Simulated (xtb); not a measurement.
Geometry relaxation, with input and output: HfH₄SO₃ (part 1 of 3)

HfH₄SO₃, computed with GFN2-xTB (xtb 6.7.1).

The geometry comes from this level: GFN2-xTB.

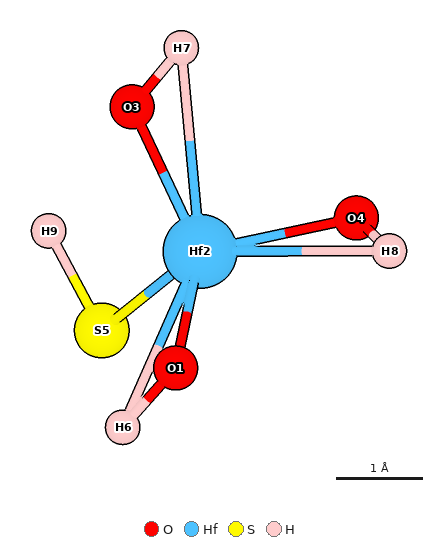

*The structure as given in the input (ball-and-stick view, seen at a tilt; atoms are numbered from 1 in the order of the input). Sticks mark near contacts.*

Input (start.xyz):
```
9
H4HfO3S
O     -1.22225000    -0.31542000     1.40139000
Hf    -0.06202000    -0.10109000    -0.04589000
O      1.75421000     0.28931000     0.15845000
O     -0.02939000    -1.79278000    -0.84760000
S     -0.90571000     1.97033000    -0.97733000
H     -1.79847000     0.43363000     1.59629000
H      2.34323000    -0.46789000     0.06466000
H     -0.41166000    -2.47485000    -0.28419000
H      0.33204000     2.45875000    -1.06579000
```

Hardware: 1 thread of Arm Neoverse N1, 98 GiB of memory available, shared host.

Run as:
```bash
xtb start.xyz --ohess vtight --gfn2 > start.out 2> xtb.err
```

Log:
```
* xtb version 6.7.1
   ID    Z sym.   atoms
    1    8 O      1, 3, 4
    2   72 Hf     2
    3   16 S      5
    4    1 H      6-9

           -------------------------------------------------
          |                Calculation Setup                |
           -------------------------------------------------

          program call               : xtb start.xyz --ohess vtight --gfn2
          coordinate file            : start.xyz
          omp threads                :                     1

           -------------------------------------------------
          |                 G F N 2 - x T B                 |
           -------------------------------------------------

      * Hamiltonian:
        H0-scaling (s, p, d)           1.850000    2.230000    2.230000
        zeta-weighting                 0.500000
      * Dispersion:
        s8                             2.700000
        a1                             0.520000
        a2                             5.000000
        s9                             5.000000
      * Repulsion:
        kExp                           1.500000    1.000000
        rExp                           1.000000
      * Coulomb:
        alpha                          2.000000
        third order                    shell-resolved
        anisotropic                    true
        a3                             3.000000
        a5                             4.000000
        cn-shift                       1.200000
        cn-exp                         4.000000
        max-rad                        5.000000

          ...................................................
          :                      SETUP                      :
          :.................................................:
          :  # basis functions                  36          :
          :  # atomic orbitals                  34          :
          :  # shells                           16          :
          :  # electrons                        32          :
          :  max. iterations                   250          :
          :  Hamiltonian                  GFN2-xTB          :
          :  restarted?                      false          :
          :  GBSA solvation                  false          :
          :  PC potential                    false          :
          :  electronic temp.          300.0000000     K    :
          :  accuracy                    1.0000000          :
          :  -> integral cutoff          0.2500000E+02      :
          :  -> integral neglect         0.1000000E-07      :
          :  -> SCF convergence          0.1000000E-05 Eh   :
          :  -> wf. convergence          0.1000000E-03 e    :
          :  Broyden damping             0.4000000          :
          :  net charge                          0          :
          :  unpaired electrons                  0          :
          ...................................................

 iter      E             dE          RMSdq      gap      omega  full diag
   1     -5.8778838 -0.587788E+01  0.314E+01    0.30       0.0  T
   2    -15.3104827 -0.943260E+01  0.242E+01    5.15       1.0  T
   3    -17.1179881 -0.180751E+01  0.155E+01    5.78       1.0  T
   4    -18.6724395 -0.155445E+01  0.105E+01    4.76       1.0  T
   5    -18.5404098  0.132030E+00  0.102E+01    5.37       1.0  T
   6    -18.9632671 -0.422857E+00  0.543E+00    3.96       1.0  T
   7    -19.1604815 -0.197214E+00  0.320E+00    2.65       1.0  T
   8    -19.1536299  0.685159E-02  0.138E+00    3.24       1.0  T
   9    -19.1639458 -0.103159E-01  0.584E-01    3.06       1.0  T
  10    -19.1663914 -0.244556E-02  0.195E-01    2.91       1.0  T
  11    -19.1658042  0.587164E-03  0.237E-01    2.95       1.0  T
  12    -19.1659169 -0.112714E-03  0.240E-01    2.91       1.0  T
  13    -19.1663885 -0.471552E-03  0.147E-01    3.04       1.0  T
  14    -19.1663998 -0.113159E-04  0.125E-01    3.04       1.0  T
  15    -19.1665327 -0.132896E-03  0.122E-02    3.00       2.7  T
  16    -19.1665332 -0.496888E-06  0.222E-03    3.00      15.0  T
  17    -19.1665332 -0.719915E-07  0.622E-04    3.00      53.6  T
  18    -19.1665332 -0.106353E-08  0.477E-04    3.00      69.9  T

   *** convergence criteria satisfied after 18 iterations ***

         #    Occupation            Energy/Eh            Energy/eV
      -------------------------------------------------------------
         1        2.0000           -0.7625078             -20.7489
       ...           ...                  ...                  ...
        10        2.0000           -0.4702870             -12.7972
        11        2.0000           -0.4552886             -12.3890
        12        2.0000           -0.4540044             -12.3541
        13        2.0000           -0.4477124             -12.1829
        14        2.0000           -0.4456269             -12.1261
        15        2.0000           -0.4053222             -11.0294
        16        2.0000           -0.3876993             -10.5498 (HOMO)
        17                         -0.2774513              -7.5498 (LUMO)
        18                         -0.2754342              -7.4949
        19                         -0.2639032              -7.1812
        20                         -0.2332506              -6.3471
        21                         -0.2136318              -5.8132
       ...                                ...                  ...
        34                          0.8337855              22.6885
      -------------------------------------------------------------
                  HL-Gap            0.1102480 Eh            3.0000 eV
             Fermi-level           -0.3325753 Eh           -9.0498 eV

 SCC (total)                   0 d,  0 h,  0 min,  0.011 sec
 SCC setup                      ...        0 min,  0.000 sec (  0.845%)
 Dispersion                     ...        0 min,  0.000 sec (  0.375%)
 classical contributions        ...        0 min,  0.000 sec (  0.076%)
 integral evaluation            ...        0 min,  0.001 sec ( 10.948%)
 iterations                     ...        0 min,  0.008 sec ( 66.173%)
 molecular gradient             ...        0 min,  0.002 sec ( 20.709%)
 printout                       ...        0 min,  0.000 sec (  0.750%)

         :::::::::::::::::::::::::::::::::::::::::::::::::::::
         ::                     SUMMARY                     ::
         :::::::::::::::::::::::::::::::::::::::::::::::::::::
         :: total energy             -19.078983953387 Eh    ::
         :: gradient norm              0.000524291304 Eh/a0 ::
         :: HOMO-LUMO gap              3.000001581544 eV    ::
         ::.................................................::
         :: SCC energy               -19.166522527079 Eh    ::
         :: -> isotropic ES            0.098589070425 Eh    ::
         :: -> anisotropic ES         -0.009317722087 Eh    ::
         :: -> anisotropic XC         -0.000867842415 Eh    ::
         :: -> dispersion             -0.004600823651 Eh    ::
         :: repulsion energy           0.087538573692 Eh    ::
         :: add. restraining           0.000000000000 Eh    ::
         :: total charge               0.000000000000 e     ::
         :::::::::::::::::::::::::::::::::::::::::::::::::::::

      -----------------------------------------------------------
     |                   =====================                   |
     |                        A N C O P T                        |
     |                   =====================                   |
     |               Approximate Normal Coordinate               |
     |                Rational Function Optimizer                |
      -----------------------------------------------------------

          ...................................................
          :                      SETUP                      :
          :.................................................:
          :   optimization level         verytight          :
          :   max. optcycles                   200          :
          :   ANC micro-cycles                  20          :
          :   degrees of freedom                21          :
          :.................................................:
          :   RF solver                   davidson          :
          :   write xtbopt.log                true          :
          :   linear?                        false          :
          :   energy convergence         0.1000000E-06 Eh   :
          :   grad. convergence          0.2000000E-03 Eh/α :
          :   maximum RF displ.          1.0000000          :
          :   Hlow (freq-cutoff)         0.1000000E-01      :
          :   Hmax (freq-cutoff)         5.0000000          :
          :   S6 in model hess.         20.0000000          :
          ...................................................

generating ANC from exact Hessian ...
Using Lindh-Hessian (1995)
 Shifting diagonal of input Hessian by    9.5974982503964339E-003
 Lowest  eigenvalues of input Hessian
    0.000000    0.000000    0.000000    0.000000    0.000000    0.000000
    0.010000    0.010709    0.011221    0.011684    0.015013    0.015874
    0.018679    0.023907    0.030364    0.038968    0.050719    0.089885
 Highest eigenvalues
    0.684243    0.773619    0.826313    1.282828    1.296674    1.314795

........................................................................
.............................. CYCLE    1 ..............................
........................................................................

 iter      E             dE          RMSdq      gap      omega  full diag
   1    -19.1665332 -0.191665E+02  0.185E-04    3.00       0.0  T
   2    -19.1665332  0.179874E-10  0.142E-04    3.00     235.5  T
   3    -19.1665332 -0.416577E-09  0.427E-05    3.00     779.8  T
     SCC iter.                  ...        0 min,  0.002 sec
     gradient                   ...        0 min,  0.002 sec
 * total energy  :   -19.0789840 Eh     change       -0.1928449E-09 Eh
   gradient norm :     0.0005245 Eh/α   predicted     0.0000000E+00 (-100.00%)
   displ. norm   :     0.0138550 α      lambda       -0.1871506E-05
   maximum displ.:     0.0075184 α      in ANC's #3, #2, #5, ...

........................................................................
.............................. CYCLE    2 ..............................
........................................................................

 iter      E             dE          RMSdq      gap      omega  full diag
   1    -19.1667381 -0.191667E+02  0.415E-02    3.01       0.0  T
   2    -19.1667382 -0.856539E-07  0.259E-02    3.01       1.3  T
   3    -19.1667380  0.252657E-06  0.773E-03    3.01       4.3  T
   4    -19.1667379  0.815884E-07  0.474E-03    3.00       7.0  T
   5    -19.1667383 -0.377464E-06  0.852E-04    3.01      39.1  T
   6    -19.1667383 -0.179405E-09  0.259E-04    3.01     128.9  T
     SCC iter.                  ...        0 min,  0.003 sec
     gradient                   ...        0 min,  0.002 sec
 * total energy  :   -19.0789852 Eh     change       -0.1263366E-05 Eh
   gradient norm :     0.0004195 Eh/α   predicted    -0.9377628E-06 ( -25.77%)
   displ. norm   :     0.0159750 α      lambda       -0.1726443E-05
   maximum displ.:     0.0082896 α      in ANC's #5, #2, #3, ...

........................................................................
.............................. CYCLE    3 ..............................
........................................................................

 iter      E             dE          RMSdq      gap      omega  full diag
   1    -19.1667552 -0.191668E+02  0.385E-02    3.00       0.0  T
   2    -19.1667554 -0.176589E-06  0.254E-02    3.00       1.3  T
   3    -19.1667551  0.267253E-06  0.100E-02    3.00       3.3  T
   4    -19.1667546  0.487310E-06  0.687E-03    3.00       4.9  T
   5    -19.1667555 -0.809240E-06  0.162E-03    3.00      20.6  T
   6    -19.1667555 -0.433992E-08  0.507E-04    3.00      65.8  T
   7    -19.1667555  0.134747E-09  0.346E-04    3.00      96.4  T
     SCC iter.                  ...        0 min,  0.003 sec
     gradient                   ...        0 min,  0.002 sec
 * total energy  :   -19.0789851 Eh     change        0.7631284E-07 Eh
   gradient norm :     0.0006524 Eh/α   predicted    -0.8651097E-06 (*******%)
   displ. norm   :     0.0083689 α      lambda       -0.1453005E-05
   maximum displ.:     0.0057656 α      in ANC's #3, #4, #6, ...

........................................................................
.............................. CYCLE    4 ..............................
........................................................................

 iter      E             dE          RMSdq      gap      omega  full diag
   1    -19.1667544 -0.191668E+02  0.226E-02    3.00       0.0  T
   2    -19.1667545 -0.482025E-07  0.153E-02    3.00       2.2  T
   3    -19.1667545 -0.162167E-09  0.456E-03    3.00       7.3  T
   4    -19.1667544  0.391163E-07  0.198E-03    3.00      16.8  T
   5    -19.1667545 -0.423736E-07  0.128E-03    3.00      26.1  T
   6    -19.1667545 -0.889449E-08  0.324E-04    3.00     102.9  T
   7    -19.1667545  0.404192E-10  0.164E-04    3.00     203.0  T
     SCC iter.                  ...        0 min,  0.003 sec
     gradient                   ...        0 min,  0.002 sec
 * total energy  :   -19.0789864 Eh     change       -0.1288881E-05 Eh
   gradient norm :     0.0001807 Eh/α   predicted    -0.7264813E-06 ( -43.63%)
   displ. norm   :     0.0076359 α      lambda       -0.3524846E-06
   maximum displ.:     0.0048932 α      in ANC's #6, #5, #1, ...

........................................................................
.............................. CYCLE    5 ..............................
........................................................................

 iter      E             dE          RMSdq      gap      omega  full diag
   1    -19.1667367 -0.191667E+02  0.140E-02    3.00       0.0  T
   2    -19.1667368 -0.680172E-08  0.942E-03    3.00       3.5  T
   3    -19.1667368  0.327400E-09  0.116E-03    3.00      28.7  T
   4    -19.1667367  0.238045E-08  0.701E-04    3.00      47.5  T
   5    -19.1667368 -0.429910E-08  0.370E-04    3.00      90.1  T
     SCC iter.                  ...        0 min,  0.002 sec
     gradient                   ...        0 min,  0.002 sec
 * total energy  :   -19.0789868 Eh     change       -0.3692698E-06 Eh
   gradient norm :     0.0000851 Eh/α   predicted    -0.1766919E-06 ( -52.15%)
   displ. norm   :     0.0159819 α      lambda       -0.4252105E-06
   maximum displ.:     0.0087189 α      in ANC's #6, #5, #1, ...
```

Run time: the xtb run behind this (9 atoms in its input) took 0.47 s (wall time) on one thread of Arm Neoverse N1. The machine was shared with other jobs, which can slow a run.
